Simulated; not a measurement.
**GaPH₄Cl₂O: molecular dynamics (part 1 of 3)**

- system: GaPH₄Cl₂O
- method: RKS r2SCAN/def2-SVP

It belongs to a series of runs on one base structure; here: dynamics from the highest image of the converged band. Figures and captions count atoms from 1; the log counts them from 0 in places.

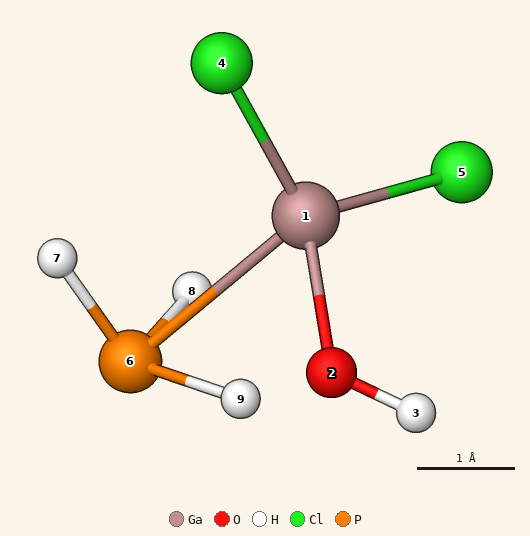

Figure 1. The input geometry (ball-and-stick view, seen at a tilt; atoms are numbered from 1 in the order of the input). Sticks mark near contacts. Bond lengths as drawn: Cl–Ga 2.15 Å, Ga–O 1.89 Å, Ga–P 2.63 Å, H–O 0.97 Å and H–P 1.42 to 1.64 Å.

Input file
```yaml
crystal:
  periodic: [false, false, false]
  atoms:
    - { symbol: Ga, position_ang: [0.282533, 0.348464, 0.141417] }
    - { symbol: O, position_ang: [-0.148513, -0.114387, 1.924609] }
    - { symbol: H, position_ang: [-1.043574, -0.442306, 2.108994] }
    - { symbol: Cl, position_ang: [2.097658, -0.514469, -0.609152] }
    - { symbol: Cl, position_ang: [-1.453989, 0.431459, -1.131875] }
    - { symbol: P, position_ang: [0.695629, 2.649146, 1.343898] }
    - { symbol: H, position_ang: [1.960846, 2.339853, 0.771008] }
    - { symbol: H, position_ang: [-0.006515, 2.944218, 0.14058] }
    - { symbol: H, position_ang: [0.098026, 1.242122, 1.93832] }
basis:
  gaussian: { orbitals: def2-SVP }
hamiltonian:
  xc: r2scan
md:
  timestep: 0.5
  n_steps: 200
  ensemble: nve
  temperature: 100.0
  initial_velocities: maxwell_boltzmann
  seed: 2442
```

Machine: 4 threads of Arm Neoverse V2, 24 GiB of memory available, shared host.

Run as:
```bash
dft run input.yaml --threads 4 --pin off --max-ram 5120MiB --backend cpu --events-out ev --progress --plain --runs-dir out
```

What the program printed
```
Engine: dft, aarch64-unknown-linux-gnu
Functional definition: r2SCAN
  parameter k0 = 0.174
  parameter k1 = 0.065
  parameter a1 = 4.9479
  exchange = r2scan_x(k0 = k0, k1 = k1, a1 = a1)
  correlation = r2scan_c
1327 factors; their error is unknown
mean field evaluation 1: about -88799.4842 eV, gradient 5.6e1 eV
mean field evaluation 2: about -88770.4730 eV, gradient 1.3e2 eV
mean field evaluation 4: about -88804.6749 eV, gradient 9.7e0 eV
mean field evaluation 8: about -88804.8413 eV, gradient 2.0e-1 eV
mean field evaluation 16: about -88804.7840 eV, gradient 1.1e-4 eV
mean field -88804.78404918 eV, -3263.5156197628 hartree, gradient 1.6e-5 eV, S^2 0.000000; 0 other end points of the search recorded, 0 dependent functions left out
the calculation of the forces begins
reference -88804.78405996 eV, -3263.5156201591 hartree; 46, 46 occupied and 74, 74 virtual orbitals, 1327 factors
md step     0: t =     0.00 fs  T =   100.0 K  F+E_penalty+E_count = -88804.78404918 eV  E_kin = 0.090482 eV  conserved = -88804.69356718 eV  (29 SCF iters)
these checks for a lower state are left out or cut short: starts, cluster_reference, orbital_swaps, neighbouring_geometries, increment
1327 factors; their error is unknown
mean field -88804.78279725 eV, -3263.5155737552 hartree, gradient 2.1e-5 eV, S^2 0.000000; 0 other end points of the search recorded, 0 dependent functions left out
the calculation of the forces begins
reference -88804.78280803 eV, -3263.5155741515 hartree; 46, 46 occupied and 74, 74 virtual orbitals, 1327 factors
md step     1: t =     0.50 fs  T =    98.6 K  F+E_penalty+E_count = -88804.78279725 eV  E_kin = 0.089256 eV  conserved = -88804.69354099 eV  (32 SCF iters)
[... from here on the SCF iterations and repeated set-up lines of each step are left out, up to the last step ...]
md step     2: t =     1.00 fs  T =    94.9 K  F+E_penalty+E_count = -88804.77937779 eV  E_kin = 0.085902 eV  conserved = -88804.69347569 eV  (32 SCF iters)
md step     3: t =     1.50 fs  T =    90.0 K  F+E_penalty+E_count = -88804.77481755 eV  E_kin = 0.081419 eV  conserved = -88804.69339883 eV  (32 SCF iters)
md step     4: t =     2.00 fs  T =    85.1 K  F+E_penalty+E_count = -88804.77032427 eV  E_kin = 0.076984 eV  conserved = -88804.69333991 eV  (32 SCF iters)
md step     5: t =     2.50 fs  T =    81.2 K  F+E_penalty+E_count = -88804.76682628 eV  E_kin = 0.073508 eV  conserved = -88804.69331847 eV  (32 SCF iters)
md step     6: t =     3.00 fs  T =    78.8 K  F+E_penalty+E_count = -88804.76466260 eV  E_kin = 0.071323 eV  conserved = -88804.69333916 eV  (32 SCF iters)
md step     7: t =     3.50 fs  T =    77.5 K  F+E_penalty+E_count = -88804.76351098 eV  E_kin = 0.070121 eV  conserved = -88804.69339033 eV  (32 SCF iters)
md step     8: t =     4.00 fs  T =    76.4 K  F+E_penalty+E_count = -88804.76257482 eV  E_kin = 0.069127 eV  conserved = -88804.69344738 eV  (32 SCF iters)
md step     9: t =     4.50 fs  T =    74.6 K  F+E_penalty+E_count = -88804.76097419 eV  E_kin = 0.067493 eV  conserved = -88804.69348087 eV  (32 SCF iters)
md step    10: t =     5.00 fs  T =    71.5 K  F+E_penalty+E_count = -88804.75820332 eV  E_kin = 0.064733 eV  conserved = -88804.69347021 eV  (32 SCF iters)
md step    11: t =     5.50 fs  T =    67.4 K  F+E_penalty+E_count = -88804.75444313 eV  E_kin = 0.061027 eV  conserved = -88804.69341619 eV  (32 SCF iters)
md step    12: t =     6.00 fs  T =    63.2 K  F+E_penalty+E_count = -88804.75053329 eV  E_kin = 0.057187 eV  conserved = -88804.69334625 eV  (32 SCF iters)
md step    13: t =     6.50 fs  T =    60.0 K  F+E_penalty+E_count = -88804.74755147 eV  E_kin = 0.054252 eV  conserved = -88804.69329945 eV  (32 SCF iters)
md step    14: t =     7.00 fs  T =    58.5 K  F+E_penalty+E_count = -88804.74621376 eV  E_kin = 0.052911 eV  conserved = -88804.69330318 eV  (32 SCF iters)
md step    15: t =     7.50 fs  T =    58.7 K  F+E_penalty+E_count = -88804.74646598 eV  E_kin = 0.053113 eV  conserved = -88804.69335265 eV  (32 SCF iters)
md step    16: t =     8.00 fs  T =    59.8 K  F+E_penalty+E_count = -88804.74755098 eV  E_kin = 0.054135 eV  conserved = -88804.69341556 eV  (32 SCF iters)
md step    17: t =     8.50 fs  T =    60.8 K  F+E_penalty+E_count = -88804.74849786 eV  E_kin = 0.055044 eV  conserved = -88804.69345394 eV  (32 SCF iters)
md step    18: t =     9.00 fs  T =    61.1 K  F+E_penalty+E_count = -88804.74870248 eV  E_kin = 0.055255 eV  conserved = -88804.69344736 eV  (30 SCF iters)
md step    19: t =     9.50 fs  T =    60.6 K  F+E_penalty+E_count = -88804.74824920 eV  E_kin = 0.054848 eV  conserved = -88804.69340145 eV  (32 SCF iters)
md step    20: t =    10.00 fs  T =    60.2 K  F+E_penalty+E_count = -88804.74783732 eV  E_kin = 0.054497 eV  conserved = -88804.69334012 eV  (32 SCF iters)
md step    21: t =    10.50 fs  T =    60.9 K  F+E_penalty+E_count = -88804.74841328 eV  E_kin = 0.055121 eV  conserved = -88804.69329260 eV  (32 SCF iters)
md step    22: t =    11.00 fs  T =    63.5 K  F+E_penalty+E_count = -88804.75071488 eV  E_kin = 0.057434 eV  conserved = -88804.69328079 eV  (32 SCF iters)
md step    23: t =    11.50 fs  T =    68.1 K  F+E_penalty+E_count = -88804.75492290 eV  E_kin = 0.061610 eV  conserved = -88804.69331268 eV  (32 SCF iters)
md step    24: t =    12.00 fs  T =    74.2 K  F+E_penalty+E_count = -88804.76053581 eV  E_kin = 0.067156 eV  conserved = -88804.69337949 eV  (32 SCF iters)
md step    25: t =    12.50 fs  T =    80.7 K  F+E_penalty+E_count = -88804.76650947 eV  E_kin = 0.073051 eV  conserved = -88804.69345800 eV  (32 SCF iters)
md step    26: t =    13.00 fs  T =    86.3 K  F+E_penalty+E_count = -88804.77162615 eV  E_kin = 0.078109 eV  conserved = -88804.69351717 eV  (32 SCF iters)
md step    27: t =    13.50 fs  T =    90.0 K  F+E_penalty+E_count = -88804.77498060 eV  E_kin = 0.081450 eV  conserved = -88804.69353024 eV  (32 SCF iters)
md step    28: t =    14.00 fs  T =    91.6 K  F+E_penalty+E_count = -88804.77639134 eV  E_kin = 0.082902 eV  conserved = -88804.69348887 eV  (32 SCF iters)
md step    29: t =    14.50 fs  T =    91.8 K  F+E_penalty+E_count = -88804.77651757 eV  E_kin = 0.083106 eV  conserved = -88804.69341198 eV  (32 SCF iters)
md step    30: t =    15.00 fs  T =    92.0 K  F+E_penalty+E_count = -88804.77655635 eV  E_kin = 0.083217 eV  conserved = -88804.69333984 eV  (32 SCF iters)
md step    31: t =    15.50 fs  T =    93.2 K  F+E_penalty+E_count = -88804.77762495 eV  E_kin = 0.084313 eV  conserved = -88804.69331165 eV  (32 SCF iters)
md step    32: t =    16.00 fs  T =    96.0 K  F+E_penalty+E_count = -88804.78017062 eV  E_kin = 0.086831 eV  conserved = -88804.69333940 eV  (32 SCF iters)
md step    33: t =    16.50 fs  T =    99.9 K  F+E_penalty+E_count = -88804.78378269 eV  E_kin = 0.090381 eV  conserved = -88804.69340192 eV  (32 SCF iters)
md step    34: t =    17.00 fs  T =   103.9 K  F+E_penalty+E_count = -88804.78751202 eV  E_kin = 0.094052 eV  conserved = -88804.69345978 eV  (31 SCF iters)
md step    35: t =    17.50 fs  T =   107.2 K  F+E_penalty+E_count = -88804.79046705 eV  E_kin = 0.096985 eV  conserved = -88804.69348235 eV  (32 SCF iters)
md step    36: t =    18.00 fs  T =   109.2 K  F+E_penalty+E_count = -88804.79229794 eV  E_kin = 0.098837 eV  conserved = -88804.69346121 eV  (32 SCF iters)
md step    37: t =    18.50 fs  T =   110.4 K  F+E_penalty+E_count = -88804.79333159 eV  E_kin = 0.099921 eV  conserved = -88804.69341104 eV  (30 SCF iters)
md step    38: t =    19.00 fs  T =   111.6 K  F+E_penalty+E_count = -88804.79435403 eV  E_kin = 0.100997 eV  conserved = -88804.69335737 eV  (32 SCF iters)
md step    39: t =    19.50 fs  T =   113.7 K  F+E_penalty+E_count = -88804.79621449 eV  E_kin = 0.102891 eV  conserved = -88804.69332373 eV  (32 SCF iters)
md step    40: t =    20.00 fs  T =   117.3 K  F+E_penalty+E_count = -88804.79945025 eV  E_kin = 0.106127 eV  conserved = -88804.69332347 eV  (32 SCF iters)
md step    41: t =    20.50 fs  T =   122.4 K  F+E_penalty+E_count = -88804.80407316 eV  E_kin = 0.110717 eV  conserved = -88804.69335566 eV  (32 SCF iters)
md step    42: t =    21.00 fs  T =   128.4 K  F+E_penalty+E_count = -88804.80958445 eV  E_kin = 0.116179 eV  conserved = -88804.69340534 eV  (32 SCF iters)
md step    43: t =    21.50 fs  T =   134.6 K  F+E_penalty+E_count = -88804.81521450 eV  E_kin = 0.121767 eV  conserved = -88804.69344769 eV  (32 SCF iters)
md step    44: t =    22.00 fs  T =   140.2 K  F+E_penalty+E_count = -88804.82031392 eV  E_kin = 0.126857 eV  conserved = -88804.69345716 eV  (32 SCF iters)
md step    45: t =    22.50 fs  T =   145.1 K  F+E_penalty+E_count = -88804.82474707 eV  E_kin = 0.131325 eV  conserved = -88804.69342164 eV  (32 SCF iters)
md step    46: t =    23.00 fs  T =   150.0 K  F+E_penalty+E_count = -88804.82907844 eV  E_kin = 0.135727 eV  conserved = -88804.69335156 eV  (32 SCF iters)
md step    47: t =    23.50 fs  T =   156.0 K  F+E_penalty+E_count = -88804.83439280 eV  E_kin = 0.141111 eV  conserved = -88804.69328188 eV  (32 SCF iters)
md step    48: t =    24.00 fs  T =   164.1 K  F+E_penalty+E_count = -88804.84175629 eV  E_kin = 0.148502 eV  conserved = -88804.69325401 eV  (31 SCF iters)
md step    49: t =    24.50 fs  T =   175.0 K  F+E_penalty+E_count = -88804.85158990 eV  E_kin = 0.158301 eV  conserved = -88804.69328934 eV  (32 SCF iters)
md step    50: t =    25.00 fs  T =   187.9 K  F+E_penalty+E_count = -88804.86334737 eV  E_kin = 0.169973 eV  conserved = -88804.69337403 eV  (32 SCF iters)
md step    51: t =    25.50 fs  T =   201.4 K  F+E_penalty+E_count = -88804.87572477 eV  E_kin = 0.182257 eV  conserved = -88804.69346766 eV  (32 SCF iters)
md step    52: t =    26.00 fs  T =   214.1 K  F+E_penalty+E_count = -88804.88727450 eV  E_kin = 0.193746 eV  conserved = -88804.69352853 eV  (32 SCF iters)
md step    53: t =    26.50 fs  T =   224.9 K  F+E_penalty+E_count = -88804.89704617 eV  E_kin = 0.203510 eV  conserved = -88804.69353587 eV  (32 SCF iters)
md step    54: t =    27.00 fs  T =   233.7 K  F+E_penalty+E_count = -88804.90491620 eV  E_kin = 0.211420 eV  conserved = -88804.69349589 eV  (32 SCF iters)
md step    55: t =    27.50 fs  T =   241.0 K  F+E_penalty+E_count = -88804.91150580 eV  E_kin = 0.218073 eV  conserved = -88804.69343291 eV  (32 SCF iters)
md step    56: t =    28.00 fs  T =   248.0 K  F+E_penalty+E_count = -88804.91780941 eV  E_kin = 0.224435 eV  conserved = -88804.69337477 eV  (30 SCF iters)
md step    57: t =    28.50 fs  T =   255.7 K  F+E_penalty+E_count = -88804.92474579 eV  E_kin = 0.231402 eV  conserved = -88804.69334422 eV  (32 SCF iters)
md step    58: t =    29.00 fs  T =   264.6 K  F+E_penalty+E_count = -88804.93280216 eV  E_kin = 0.239451 eV  conserved = -88804.69335068 eV  (32 SCF iters)
md step    59: t =    29.50 fs  T =   274.6 K  F+E_penalty+E_count = -88804.94188489 eV  E_kin = 0.248496 eV  conserved = -88804.69338886 eV  (32 SCF iters)
md step    60: t =    30.00 fs  T =   285.1 K  F+E_penalty+E_count = -88804.95140866 eV  E_kin = 0.257969 eV  conserved = -88804.69343978 eV  (32 SCF iters)
md step    61: t =    30.50 fs  T =   295.2 K  F+E_penalty+E_count = -88804.96059602 eV  E_kin = 0.267119 eV  conserved = -88804.69347722 eV  (32 SCF iters)
md step    62: t =    31.00 fs  T =   304.4 K  F+E_penalty+E_count = -88804.96888211 eV  E_kin = 0.275402 eV  conserved = -88804.69348031 eV  (32 SCF iters)
md step    63: t =    31.50 fs  T =   312.5 K  F+E_penalty+E_count = -88804.97623962 eV  E_kin = 0.282795 eV  conserved = -88804.69344495 eV  (32 SCF iters)
md step    64: t =    32.00 fs  T =   320.3 K  F+E_penalty+E_count = -88804.98322951 eV  E_kin = 0.289838 eV  conserved = -88804.69339162 eV  (32 SCF iters)
md step    65: t =    32.50 fs  T =   328.6 K  F+E_penalty+E_count = -88804.99068023 eV  E_kin = 0.297324 eV  conserved = -88804.69335661 eV  (32 SCF iters)
md step    66: t =    33.00 fs  T =   337.9 K  F+E_penalty+E_count = -88804.99913507 eV  E_kin = 0.305766 eV  conserved = -88804.69336927 eV  (32 SCF iters)
md step    67: t =    33.50 fs  T =   348.1 K  F+E_penalty+E_count = -88805.00841225 eV  E_kin = 0.314982 eV  conserved = -88804.69342983 eV  (32 SCF iters)
md step    68: t =    34.00 fs  T =   358.2 K  F+E_penalty+E_count = -88805.01760148 eV  E_kin = 0.324094 eV  conserved = -88804.69350772 eV  (32 SCF iters)
md step    69: t =    34.50 fs  T =   366.9 K  F+E_penalty+E_count = -88805.02552789 eV  E_kin = 0.331967 eV  conserved = -88804.69356062 eV  (32 SCF iters)
md step    70: t =    35.00 fs  T =   373.4 K  F+E_penalty+E_count = -88805.03139380 eV  E_kin = 0.337833 eV  conserved = -88804.69356092 eV  (31 SCF iters)
md step    71: t =    35.50 fs  T =   377.6 K  F+E_penalty+E_count = -88805.03521042 eV  E_kin = 0.341702 eV  conserved = -88804.69350807 eV  (31 SCF iters)
md step    72: t =    36.00 fs  T =   380.6 K  F+E_penalty+E_count = -88805.03781492 eV  E_kin = 0.344390 eV  conserved = -88804.69342529 eV  (31 SCF iters)
md step    73: t =    36.50 fs  T =   383.7 K  F+E_penalty+E_count = -88805.04051692 eV  E_kin = 0.347171 eV  conserved = -88804.69334574 eV  (31 SCF iters)
md step    74: t =    37.00 fs  T =   388.2 K  F+E_penalty+E_count = -88805.04457824 eV  E_kin = 0.351279 eV  conserved = -88804.69329888 eV  (31 SCF iters)
md step    75: t =    37.50 fs  T =   395.0 K  F+E_penalty+E_count = -88805.05074393 eV  E_kin = 0.357443 eV  conserved = -88804.69330131 eV  (30 SCF iters)
md step    76: t =    38.00 fs  T =   404.1 K  F+E_penalty+E_count = -88805.05898051 eV  E_kin = 0.365629 eV  conserved = -88804.69335171 eV  (32 SCF iters)
md step    77: t =    38.50 fs  T =   414.5 K  F+E_penalty+E_count = -88805.06849865 eV  E_kin = 0.375067 eV  conserved = -88804.69343118 eV  (32 SCF iters)
md step    78: t =    39.00 fs  T =   425.0 K  F+E_penalty+E_count = -88805.07805481 eV  E_kin = 0.384546 eV  conserved = -88804.69350874 eV  (32 SCF iters)
md step    79: t =    39.50 fs  T =   434.2 K  F+E_penalty+E_count = -88805.08644042 eV  E_kin = 0.392888 eV  conserved = -88804.69355224 eV  (32 SCF iters)
md step    80: t =    40.00 fs  T =   441.5 K  F+E_penalty+E_count = -88805.09297860 eV  E_kin = 0.399435 eV  conserved = -88804.69354374 eV  (32 SCF iters)
md step    81: t =    40.50 fs  T =   446.8 K  F+E_penalty+E_count = -88805.09779276 eV  E_kin = 0.404301 eV  conserved = -88804.69349171 eV  (32 SCF iters)
md step    82: t =    41.00 fs  T =   451.2 K  F+E_penalty+E_count = -88805.10166904 eV  E_kin = 0.408239 eV  conserved = -88804.69342971 eV  (32 SCF iters)
md step    83: t =    41.50 fs  T =   455.5 K  F+E_penalty+E_count = -88805.10554196 eV  E_kin = 0.412145 eV  conserved = -88804.69339741 eV  (32 SCF iters)
md step    84: t =    42.00 fs  T =   460.3 K  F+E_penalty+E_count = -88805.10989658 eV  E_kin = 0.416483 eV  conserved = -88804.69341384 eV  (32 SCF iters)
md step    85: t =    42.50 fs  T =   465.3 K  F+E_penalty+E_count = -88805.11448257 eV  E_kin = 0.421018 eV  conserved = -88804.69346441 eV  (32 SCF iters)
md step    86: t =    43.00 fs  T =   469.7 K  F+E_penalty+E_count = -88805.11853354 eV  E_kin = 0.425022 eV  conserved = -88804.69351202 eV  (31 SCF iters)
md step    87: t =    43.50 fs  T =   472.8 K  F+E_penalty+E_count = -88805.12132334 eV  E_kin = 0.427800 eV  conserved = -88804.69352362 eV  (32 SCF iters)
```

Run time: the r2SCAN/def2-SVP dynamics run behind this (9 atoms in its input) took 11 min of wall time on 4 threads of Arm Neoverse V2. The machine was shared with other jobs. The program was a development build.
